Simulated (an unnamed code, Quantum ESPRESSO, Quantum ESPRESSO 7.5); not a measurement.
# Band edges of Nb2CS2 MXene, 1 layer under strain

Wanted: deformation of the bands of Nb2CS2 MXene, 1 layer, driven from Python.

Main program and level: Quantum ESPRESSO 7.5; plane-wave DFT, PBE, GBRV ultrasoft pseudopotentials (geometry by the unnamed code with PAW datasets; geometry under PBE).

## (1) The structure

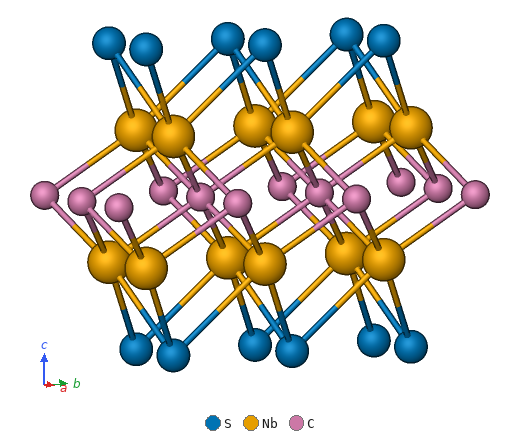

The starting structure, seen from the side, with the c axis up (sulfur blue, niobium orange, carbon pink). 2×3×1 cells are drawn. Some periodic images of atoms are drawn too.

The cell holds 5 atoms: 2 S, 2 Nb and 1 C. Cell: a = 3.151 Å, b = 3.151 Å, c = 20.992 Å, α = 90.0°, β = 90.0°, γ = 120.0°. It derives from Nb2CS2. Vacuum lies along c.

## (2) Geometry from the unnamed code

A relaxation in the unnamed code fixes the structure of this slab for the runs on it.

input.yaml reads:

```yaml
crystal:
  lattice:
    - [3.150576, 0.0, 0.0]
    - [-1.575288, 2.7284788526, 0.0]
    - [0.0, 0.0, 20.9916718374]
  atoms:
    - { symbol: S, position: [0.3333333333, 0.6666666667, 0.3572845488] }
    - { symbol: Nb, position: [0.6666666667, 0.3333333333, 0.4407796882] }
    - { symbol: C, position: [0.0, 0.0, 0.5] }
    - { symbol: Nb, position: [0.3333333333, 0.6666666667, 0.5592203118] }
    - { symbol: S, position: [0.6666666667, 0.3333333333, 0.6427154512] }
kpoints:
  mp_grid: { grid: [12, 12, 1] }
hamiltonian:
  xc: pbe
scf:
  occupations: { method: fermi_dirac, width: 0.05 }
  convergence: { dr2_threshold: 1.0e-08 }
efield:
  axis: 3
  dipole_correction: true
  ramp_position: 0.97
  ramp_width: 0.04
relax:
  f_tol: 0.01
  cell: { fix: [c, alpha, beta] }
output:
  write_potential: true
  write_density: true
  volumetric_format: npy
```

Launch:

```bash
dft run input.yaml --threads 2 --pin off --max-ram 4096MiB --backend cpu --events-out ev --progress --plain --runs-dir out
```

Numbers of over 12 decimals in the logs are rounded to 6 here.

The program printed:

```text
Warning: relax.cell: scf.convergence.dr2_threshold = 1e-8 eV is looser than the 5e-10 eV advised for a relaxation that steers and ends on the stress (1e-10 eV for each atom of the cell: 5). What an SCF threshold leaves in a stress goes as its square root, and in the free energy as the threshold itself, and one threshold admits the most on a small cell: [figures from the program's tests cut] Set scf.convergence.dr2_threshold to 5e-10 eV or tighter. The threshold is an SCF's pass mark: one that does not reach it within its budget of iterations ends unconverged, or closes short of it on a stop that the run arms, and scf.convergence.dr2_threshold's page says what that costs each kind of run
Engine: dft, aarch64-unknown-linux-gnu
Pseudopotentials: kind: paw
Pseudopotential: S, paw, valence charge 6, recommended cutoff 420 eV (normal), S.paw
Pseudopotential: Nb, paw, valence charge 13, recommended cutoff 420 eV (normal), Nb.paw
Pseudopotential: C, paw, valence charge 4, recommended cutoff 420 eV (normal), C.paw
Functional definition: PBE
  parameter kappa = 0.804
  parameter beta = 0.066725
  exchange = pbe_x(kappa = kappa, mu = beta*pi^2/3)
  correlation = pbe_c(beta = beta)
Crystal: 5 atoms, lattice volume = 180.450 Å³
Basis set: ecut = 420 eV, 3491 PW (Γ), exchange–correlation on 48×48×288 points (8 copies of the dense FFT grid, shifted against one another)
Bands: 26, of which v1, the nominal top of the filled ones, is band 21 counted from 1 (20 counted from 0)
Symmetry: 6 space group operations
k-points: 19 of 144 (time reversal used)
Non-local potential: S, projectors of the file, l = 0: 2, l = 1: 2, l = 2: 2
Non-local potential: Nb, projectors of the file, l = 0: 3, l = 1: 2, l = 2: 2, l = 3: 1
Non-local potential: C, projectors of the file, l = 0: 2, l = 1: 2, l = 2: 1
PAW form: soft (Blöchl's): semilocal exchange-correlation on the pseudo side does not see the compensation charge
PAW one-centre angular grid: S, 110 points (default); XC on 64 Gauss nodes
PAW one-centre angular grid: Nb, 590 points (default); XC on 64 Gauss nodes
PAW one-centre angular grid: C, 110 points (default); XC on 64 Gauss nodes
Initial density: superposition of atomic densities (neutral atoms: chi_scale 0, normalization atom), corrected by the library's trained network
Initial wavefunctions: pseudopotential atomic-orbital guess
Functional: x = pbe(κ = 0.804, μ = 0.219515), c = pbe(β = 0.066725)
SCF iter   1: F=—  HF=-11163.859440 eV  |F-HF|=—  |Δ(HF+E_count)|=         —  Δρ=2.44e-3  dr2=1.76e-2  ethr=1.77e-3  p=0.001 e·Å  D=9.12e-4 V/Å  ΔV_dip=-0.02 eV  dr2_dipole=3.17e-5  V_vac-E_F(+/−)=5.44/5.46 eV  ⟨swp⟩=8.8  Hψ=2938  notcnv=0
efield: sawtooth ramp at fractional position 0.9700 (set: `efield.ramp_position`, or a place that a band, a saddle search or an elastic batch's reference lends), width 0.0400; the density the first Hamiltonian is built on has a dipole p = 0.001 e·Å; the dipole correction subtracts the counter field D = 9.12e-4 V/Å, which shifts the + side's vacuum level by -0.02 eV against the − side's; the planar-averaged density in the ramp window peaks in size at 7.4e-5 e/Å³
preconditioner: auto → LDOS  [metal: Δε(μ)=0.017 eV  Ē_g=7.463 eV  σ=0.050 eV  W_gap=0.09  n_scr=14 (ndim 8)  ℏωp=14.1 eV  f_vac=0.554  D(μ)=2.04/eV (n_scr^D=8)  β→1.0]
SCF iter   2: F=—  HF=-11163.861335 eV  |F-HF|=—  |Δ(HF+E_count)|=   1.89e-3  Δρ=6.95e-4  dr2=1.78e-3  ethr=4.19e-5  p=0.000 e·Å  D=1.58e-5 V/Å  ΔV_dip=-0.00 eV  dr2_dipole=4.19e-8  V_vac-E_F(+/−)=5.48/5.48 eV  ⟨swp⟩=2.3  Hψ=1095  notcnv=0
SCF iter   3: F=—  HF=-11163.861173 eV  |F-HF|=—  |Δ(HF+E_count)|=   1.62e-4  Δρ=1.49e-4  dr2=7.90e-5  ethr=4.24e-6  p=0.000 e·Å  D=3.81e-5 V/Å  ΔV_dip=-0.00 eV  dr2_dipole=1.66e-7  V_vac-E_F(+/−)=5.47/5.47 eV  ⟨swp⟩=2.5  Hψ=800  notcnv=0
SCF iter   4: F=—  HF=-11163.861117 eV  |F-HF|=—  |Δ(HF+E_count)|=   5.57e-5  Δρ=3.65e-5  dr2=2.33e-6  ethr=1.88e-7  p=0.000 e·Å  D=2.99e-6 V/Å  ΔV_dip=-0.00 eV  dr2_dipole=3.64e-9  V_vac-E_F(+/−)=5.47/5.47 eV  ⟨swp⟩=2.6  Hψ=811  notcnv=0
SCF iter   5: F=—  HF=-11163.861096 eV  |F-HF|=—  |Δ(HF+E_count)|=   2.09e-5  Δρ=8.96e-6  dr2=1.80e-7  ethr=5.55e-9  p=0.000 e·Å  D=3.88e-6 V/Å  ΔV_dip=-0.00 eV  dr2_dipole=1.90e-10  V_vac-E_F(+/−)=5.47/5.47 eV  ⟨swp⟩=3.1  Hψ=1036  notcnv=0
SCF iter   6: F=—  HF=-11163.861096 eV  |F-HF|=—  |Δ(HF+E_count)|=   8.22e-8  Δρ=2.62e-6  dr2=1.63e-8  ethr=4.30e-10  p=0.000 e·Å  D=1.79e-7 V/Å  ΔV_dip=-0.00 eV  dr2_dipole=1.41e-11  V_vac-E_F(+/−)=5.47/5.47 eV  ⟨swp⟩=2.4  Hψ=923  notcnv=0
SCF iter   7: F=-11163.861096 eV  HF=-11163.861096 eV  |F-HF|=3.12e-9  |Δ(HF+E_count)|=   9.64e-9  Δρ=6.64e-7  dr2=5.35e-10  ethr=2.38e-11  p=0.000 e·Å  D=4.27e-7 V/Å  ΔV_dip=-0.00 eV  dr2_dipole=1.69e-13  V_vac-E_F(+/−)=5.47/5.47 eV  ⟨swp⟩=10.2  Hψ=3675  notcnv=0
SCF 1 converged in 7 iterations: F = -11163.861096 eV  dr2 = 5.35e-10
  greatest PAW one-centre occupation: 0.998 electrons in one spin orbital (limit 2), on the Nb atom at site 3 (counted from 0), in its partial waves of l = 0
relax step   1: F+E_penalty+E_count = -11163.86109623 eV  Δ(F+E_penalty+E_count) = +0.000e0 eV  max|allowed force component| = 7.841e-1 eV/Å  Δτ_max = 0.0000 Å  P = +1.895 GPa  Ω = 180.450 Å³  fix = [c, alpha, beta]  reactions: c -3.372 GPa  (7 SCF iters, accepted)
Crystal: 5 atoms, lattice volume = 196.663 Å³
Basis set: ecut = 420 eV, 3935 PW (Γ), exchange–correlation on 48×48×288 points (8 copies of the dense FFT grid, shifted against one another)
Initial density: handed on by an earlier stage of this run
Initial wavefunctions: those handed on with the density
iter 1 solved again at ethr=5.29e-4 eV; its pass at ethr=3.10e-3 eV (dr2=2.22e-1 eV) is discarded
SCF iter   1: F=—  HF=-11164.202165 eV  |F-HF|=—  |Δ(HF+E_count)|=         —  Δρ=9.66e-3  dr2=2.25e-1  ethr=5.29e-4  p=0.000 e·Å  D=6.33e-7 V/Å  ΔV_dip=-0.00 eV  dr2_dipole=9.40e-13  V_vac-E_F(+/−)=5.35/5.35 eV  ⟨swp⟩=1.9  Hψ=3586  notcnv=0
efield: sawtooth ramp at fractional position 0.9700 (set: `efield.ramp_position`, or a place that a band, a saddle search or an elastic batch's reference lends), width 0.0400; the density the first Hamiltonian is built on has a dipole p = 0.000 e·Å; the dipole correction subtracts the counter field D = 6.33e-7 V/Å, which shifts the + side's vacuum level by -0.00 eV against the − side's; the planar-averaged density in the ramp window peaks in size at 8.3e-7 e/Å³
[...]
SCF iter   4: F=—  HF=-11164.173189 eV  |F-HF|=—  |Δ(HF+E_count)|=   1.87e-4  Δρ=1.07e-4  dr2=3.56e-5  ethr=1.73e-6  p=0.000 e·Å  D=3.50e-6 V/Å  ΔV_dip=-0.00 eV  dr2_dipole=1.23e-9  V_vac-E_F(+/−)=5.56/5.56 eV  ⟨swp⟩=2.5  Hψ=868  notcnv=0
SCF iter   5: F=—  HF=-11164.173099 eV  |F-HF|=—  |Δ(HF+E_count)|=   9.01e-5  Δρ=2.23e-5  dr2=2.62e-6  ethr=8.48e-8  p=0.000 e·Å  D=1.66e-6 V/Å  ΔV_dip=-0.00 eV  dr2_dipole=1.74e-10  V_vac-E_F(+/−)=5.56/5.56 eV  ⟨swp⟩=2.1  Hψ=868  notcnv=0
SCF iter   6: F=—  HF=-11164.173078 eV  |F-HF|=—  |Δ(HF+E_count)|=   2.04e-5  Δρ=5.41e-6  dr2=4.08e-8  ethr=6.24e-9  p=0.000 e·Å  D=1.18e-6 V/Å  ΔV_dip=-0.00 eV  dr2_dipole=8.82e-11  V_vac-E_F(+/−)=5.56/5.56 eV  ⟨swp⟩=2.2  Hψ=765  notcnv=0
SCF iter   7: F=-11164.173078 eV  HF=-11164.173078 eV  |F-HF|=2.48e-9  |Δ(HF+E_count)|=   1.96e-7  Δρ=1.25e-6  dr2=1.91e-9  ethr=2.38e-11  p=0.000 e·Å  D=6.64e-7 V/Å  ΔV_dip=-0.00 eV  dr2_dipole=8.19e-12  V_vac-E_F(+/−)=5.56/5.56 eV  ⟨swp⟩=10.8  Hψ=3873  notcnv=0
SCF 3 converged in 7 iterations: F = -11164.173078 eV  dr2 = 1.91e-9
relax step   3: F+E_penalty+E_count = -11164.17307846 eV  Δ(F+E_penalty+E_count) = -1.183e-2 eV  max|allowed force component| = 7.475e-2 eV/Å  Δτ_max = 0.0364 Å  P = -0.378 GPa  Ω = 196.295 Å³  energy of the carried Pulay correction = -3.300e-3 eV  fix = [c, alpha, beta]  reactions: c -0.502 GPa  (7 SCF iters, accepted)
[...]
relax step   4: F+E_penalty+E_count = -11164.17459178 eV  Δ(F+E_penalty+E_count) = -1.513e-3 eV  max|allowed force component| = 8.916e-3 eV/Å  Δτ_max = 0.0081 Å  P = -0.037 GPa  Ω = 195.937 Å³  energy of the carried Pulay correction = -3.229e-3 eV  fix = [c, alpha, beta]  reactions: c -0.043 GPa  (6 SCF iters, accepted)
Initial wavefunctions: pseudopotential atomic-orbital guess (no wavefunctions were taken with the density)
iter 1 solved again at ethr=3.13e-8 eV; its pass at ethr=3.10e-3 eV (dr2=1.32e-5 eV) is discarded
SCF iter   1: F=—  HF=-11164.179204 eV  |F-HF|=—  |Δ(HF+E_count)|=         —  Δρ=1.56e-4  dr2=9.44e-6  ethr=3.13e-8  p=0.000 e·Å  D=4.04e-7 V/Å  ΔV_dip=-0.00 eV  dr2_dipole=3.36e-13  V_vac-E_F(+/−)=5.57/5.57 eV  ⟨swp⟩=5.0  Hψ=4776  notcnv=0
efield: sawtooth ramp at fractional position 0.9700 (set: `efield.ramp_position`, or a place that a band, a saddle search or an elastic batch's reference lends), width 0.0400; the density the first Hamiltonian is built on has a dipole p = 0.000 e·Å; the dipole correction subtracts the counter field D = 4.04e-7 V/Å, which shifts the + side's vacuum level by -0.00 eV against the − side's; the planar-averaged density in the ramp window peaks in size at 6.8e-7 e/Å³
preconditioner: auto → LDOS  [metal: Δε(μ)=0.108 eV  Ē_g=7.317 eV  σ=0.050 eV  W_gap=0.46  n_scr=14 (ndim 8)  ℏωp=13.5 eV  f_vac=0.574  D(μ)=2.39/eV (n_scr^D=8)  β→1.0]
SCF iter   2: F=—  HF=-11164.179202 eV  |F-HF|=—  |Δ(HF+E_count)|=   2.30e-6  Δρ=3.02e-5  dr2=1.66e-6  ethr=2.25e-8  p=-0.000 e·Å  D=-9.16e-7 V/Å  ΔV_dip=0.00 eV  dr2_dipole=1.38e-10  V_vac-E_F(+/−)=5.57/5.57 eV  ⟨swp⟩=2.5  Hψ=874  notcnv=0
SCF iter   3: F=—  HF=-11164.179202 eV  |F-HF|=—  |Δ(HF+E_count)|=   1.70e-7  Δρ=5.30e-6  dr2=5.18e-8  ethr=3.95e-9  p=-0.000 e·Å  D=-8.40e-8 V/Å  ΔV_dip=0.00 eV  dr2_dipole=3.94e-11  V_vac-E_F(+/−)=5.57/5.57 eV  ⟨swp⟩=2.1  Hψ=719  notcnv=0
SCF iter   4: F=-11164.179202 eV  HF=-11164.179202 eV  |F-HF|=1.00e-8  |Δ(HF+E_count)|=   2.18e-7  Δρ=5.93e-7  dr2=4.70e-10  ethr=2.38e-11  p=0.000 e·Å  D=1.48e-7 V/Å  ΔV_dip=-0.00 eV  dr2_dipole=9.04e-12  V_vac-E_F(+/−)=5.57/5.57 eV  ⟨swp⟩=13.3  Hψ=4176  notcnv=0
SCF 5 converged in 4 iterations: F = -11164.179202 eV  dr2 = 4.70e-10
relax step   5: F+E_penalty+E_count = -11164.17920219 eV  Δ(F+E_penalty+E_count) = -4.610e-3 eV  max|allowed force component| = 8.987e-3 eV/Å  Δτ_max = 0.0000 Å  P = -0.013 GPa  Ω = 195.937 Å³  fix = [c, alpha, beta]  reactions: c -0.033 GPa  stress off target by 2.55e-3 GPa on what of the cell is left free  SCF on the basis re-selected at this cell (its energy is not comparable with the rows above)  (4 SCF iters)
basis re-selected at this cell: Δ(F+E_penalty+E_count) = -4.610e-3 eV, ΔP = +0.024 GPa vs the last step (what re-selecting the basis moved, of the pressure what is left beyond the Pulay correction that the steps carried, after the strain that the cell walked since its last selection, with what the two solves' SCF thresholds leave and, on support functions, any second-order correction that the steps lacked; it is no m [...]
WARN: The input density's exchange-correlation potential varies sharply where the density is thin. Do not read a vacuum level from v_tot or v_xc, or from such a field of the output density. On a cell that repeats whose density bears no net charge and no dipole along the vacuum's axis use v_es (v_loc + v_h of the components); under efield.dipole_correction with no amplitude use v_es + v_field, which holds any external [...]
SCF converged after 4 iterations
Free energy (F): -11164.179202 eV
Harris-Foulkes:  -11164.179202 eV  (|F-HF|=1.00e-8)
Internal energy: -11164.161252 eV  (E = F + TS)
E sigma→0 (E₀):  -11164.170227 eV
Entropy (-TS):   -0.017950 eV (-3.590 meV/atom)
Fermi energy:    1.723464 eV
Dipole field:    D = 0.000004 V/Å  (p = 0.000005 e·Å, saw-weighted, corrected)
Work function:   Φ+ = 5.5668 eV   Φ− = 5.5669 eV
Levels:          The Fermi level and band energies are counted from a zero that moves with the ramp; work functions are not
--- Per-component energies (eV) ---
  E_band       = -671.353099
  E_kinetic    = 1090.080018
  E_local      = -30770.518040  (includes V_loc(G=0)·N_el)
  E_nonlocal   = 318.705081
  E_hartree    = 14790.671384
  E_xc         = -594.793835
  E_vxc        = -662.257557  (∫ρ·V_xc dr)
  E_paw        = -7444.460675  (= ΣΔE_a)
  E_vpaw       = -228.707941  (= ΣTr[D̂ρ^β])
  E_aug_tail   = 0.000026  (compensation charges beyond the density's cutoff)
  E_efield     = 0.000000  (sawtooth field / dipole correction)
  E_vefield    = -0.000037  (∫n·V_field dr)
  E_ewald      = 11446.154789
  E_smearing   = -0.017950  (= −TS)
  E_closure    = 0.000000  (closes the sum)
  Σ components = -11164.179202   (vs F -11164.179202, Δ=0.00e0)
--- Forces (eV/Å), atoms counted from 1 ---
  atom   1  S     -0.00000000     0.00000000     0.00898612
  atom   2  Nb     0.00000000    -0.00000000    -0.00446173
  atom   3  C      0.00000000    -0.00000000    -0.00000127
  atom   4  Nb     0.00000000     0.00000000     0.00445951
  atom   5  S      0.00000000    -0.00000000    -0.00898455
  max |Σ_I F_I| component: 1.94e-6 eV/Å
--- Stress (GPa, compression-positive) ---
       -0.002548       0.000000      -0.000000
        0.000000      -0.002548       0.000000
       -0.000000       0.000000      -0.032886
  P = ⅓ Tr σ = -0.0127 GPa (-0.127 kbar)
--- Band table (eV; the first three rows and the last of 19) ---
  k-point 0: bands = [... 17 lower, -0.2120, 0.9167, 0.9167, 1.5247, 1.6409, 1.6409, 3.1034, 3.1034, ... 1 higher]
  k-point 1: bands = [... 17 lower, 0.0275, 0.4208, 0.5632, 1.2133, 1.9041, 2.0508, 3.1148, 3.2629, ... 1 higher]
  k-point 2: bands = [... 17 lower, -0.3863, 0.1131, 0.2512, 0.7452, 2.1078, 2.4158, 3.2384, 3.7842, ... 1 higher]
  k-point 18: bands = [... 17 lower, -1.6672, -1.5056, -1.5056, 2.4616, 2.5543, 2.5543, 4.1903, 4.1903, ... 1 higher]
--- Relaxed structure (4 steps of the walk, 4 accepted, 1 SCFs on fresh bases) ---
  F+E_penalty+E_count = -11164.17920219 eV   max|allowed force component| = 8.987e-3 eV/Å   (the final SCF, on the basis selected at the relaxed cell)
  cell:  # Å, volume = 195.9368 Å³
    - [3.282987, 0.0, 0]
    - [-1.641494, 2.843150, 0]
    - [0, 0, 20.9916718374]
  atoms:
    - { symbol: S, position: [0.333333, 0.666667, 0.365213] }
    - { symbol: Nb, position: [0.666667, 0.333333, 0.443155] }
    - { symbol: C, position: [0, 0, 0.500000] }
    - { symbol: Nb, position: [0.333333, 0.666667, 0.556845] }
    - { symbol: S, position: [0.666667, 0.333333, 0.634787] }
```

Elapsed: 34 s, on 2 threads of Arm Neoverse N1, shared host; peak memory 0.45 GiB.

Step by step:

```csv
step,energy less that of the first step (eV),largest force component (eV/Å),pressure (GPa),volume (Å³)
1,0.0000,0.7841,1.89,180.45
2,-0.3001,0.4743,0.50,196.66
3,-0.3120,0.0747,-0.38,196.29
4,-0.3135,0.0089,-0.04,195.94
5*,-0.3181,0.0090,-0.01,195.94
```

Relaxation steps marked * repeat the geometry before them on a plane-wave basis chosen anew for their cell, so energy and pressure can jump there.

Forces are held to the 6 operations that the run works with; a distortion that breaks them can't arise in this run.

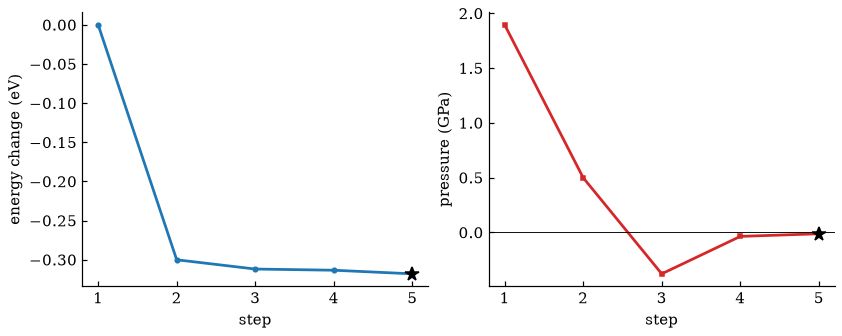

Energy and pressure along the relaxation. Stars mark steps on a basis chosen anew.

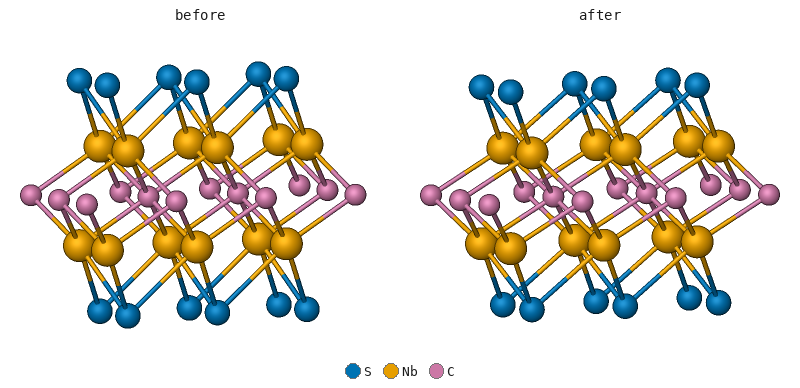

Before and after, at one scale.

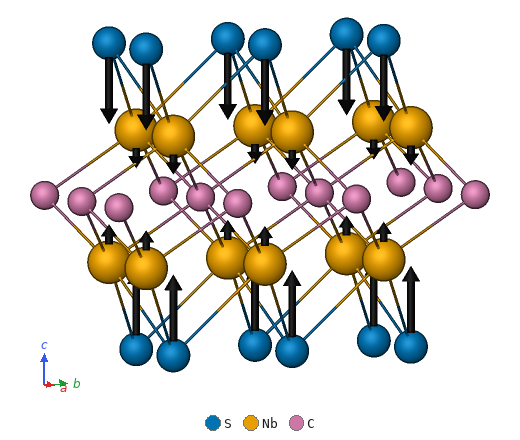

Displacements in the relaxation, exaggerated, measured against the changing cell; the longest in the cell stands for 0.17 Å. 2×3×1 cells are drawn. Some periodic images of atoms are drawn too.

```csv
cell as run,before,after,change
a (Å),3.151,3.283,+4.2 %
b (Å),3.151,3.283,+4.2 %
```

The atoms that moved most (Å, along periodic axes as changes of fractional coordinates times the final cell, across vacuum about the mean position):

```csv
atom,dx,dy,dz,length
S5,0.000,0.000,-0.166,0.166
S1,0.000,0.000,0.166,0.166
Nb2,0.000,0.000,0.050,0.050
Nb4,0.000,0.000,-0.050,0.050
```

The relaxed structure:

```cif
data_structure
_symmetry_space_group_name_H-M 'P 1'
_symmetry_Int_Tables_number 1
_cell_length_a 3.2830
_cell_length_b 3.2830
_cell_length_c 20.9917
_cell_angle_alpha 90.000
_cell_angle_beta 90.000
_cell_angle_gamma 120.000
_cell_volume 195.94
loop_
_atom_site_label
_atom_site_type_symbol
_atom_site_fract_x
_atom_site_fract_y
_atom_site_fract_z
_atom_site_occupancy
S1 S 0.33333 0.66667 0.36521 1
Nb2 Nb 0.66667 0.33333 0.44315 1
C3 C 0.00000 0.00000 0.50000 1
Nb4 Nb 0.33333 0.66667 0.55685 1
S5 S 0.66667 0.33333 0.63479 1
```

This step gave:

- free energy: -11164.1792 eV
- energy at zero smearing: -11164.1702 eV
- smearing term TS: 0.01795 eV
- Fermi energy: 1.723 eV
- symmetry operations: 6
- work function of the upper face: 5.567 eV
- work function of the lower face: 5.567 eV
- dipole along the normal: 4.58e-6 e·Å

(Continued in part 2 of 2.)

[Logs are printed without paths, hosts, clocks, repeated set-up lines and the standing remarks that a program may print on its own settings, such as how far it seeks lower states.]

[Hosts, paths, dates, database ids (printed as entryN), source tags and the programs' standing remarks are cut or masked in the printed files.]

[Maps of the electrostatic potential energy from the unnamed code leave out the sawtooth potential of an applied field or a dipole correction, so their vacuum need not be flat; planar profiles and work functions include it.]
